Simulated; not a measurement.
Input file:

```
crystal:
  lattice:
    - [3.6800519987, 0.0, 0.0]
    - [-1.8400259993, 3.1870185181, 0.0]
    - [0.0, 0.0, 9.2198425626]
  atoms:
    - { symbol: Sm, position: [0.6666666667, 0.3333333333, 0.1693907856] }
    - { symbol: Sm, position: [0.6666666667, 0.3333333333, 0.8306092144] }
    - { symbol: Sm, position: [0.0, 0.0, 0.5] }
    - { symbol: H, position: [0.0, 0.0, 0.0] }
    - { symbol: H, position: [0.3333333333, 0.6666666667, 0.5] }
basis:
  ecutwfc: 690
kpoints:
  mp_grid: { grid: [12, 12, 4] }
hamiltonian:
  xc: pbe
  pseudopotentials:
    kind: paw
    paw: { Sm: "pseudopotentials/pbe/nc/lanthanide_3plus/Sm.nc.paw" }
scf:
  occupations: { method: gaussian, width: 0.1 }
output:
  forces: true
  stress: true
  eigenvalues: true
  write_density: true
  write_potential: true
  elf: true
  volumetric_format: npy
relax:
  adjacent_minimum: "off"
  f_tol: 0.01
  max_steps: 80
  cell: { stress_tol: 0.05 }
```

Command:

```sh
dft run input.yaml --threads 1 --pin off --max-ram 2560MiB --backend cpu --events-out ev --progress --plain --runs-dir out
```

Below, planes, directions and counts refer to the conventional cell (a = 3.68 Å, b = 3.68 Å, c = 9.23 Å, α = 90.00°, β = 90.00°, γ = 120.00°).

The fields are those of the run's last geometry, not of the input's.

Space group P-6m2; a structure generated by program, which may or may not match a known phase; computed without spin polarisation; no Hubbard U on the f states and no spin–orbit coupling.

These are results of DFT PBE, scalar-relativistic, plane waves, PAW; 4f electrons in the core of a trivalent norm-conserving potential, not measurements.

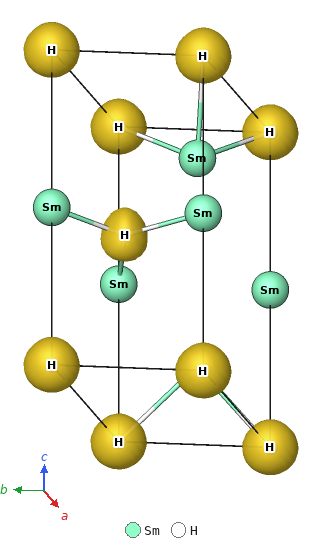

Sm₃H₂. Isosurface of the ELF at 0.9 (yellow), seen at an oblique angle. Core shells and regions of very low density are left out. Sticks mark near contacts.

Where are the electrons localised?

The surface consists of two regions around hydrogen nuclei, counted in one cell of 5 atoms. Regions shared between cells count once.

Values along some short contacts:
Sm–H (2.13 Å): the ELF climbs to about 1 towards the hydrogen.

The PBE cell relaxation behind this (5 atoms in its input) took 2.5 min of wall time on one thread of Arm Neoverse V1, with a peak memory of 0.5 GiB. The host was shared with other jobs. The program was a development build.
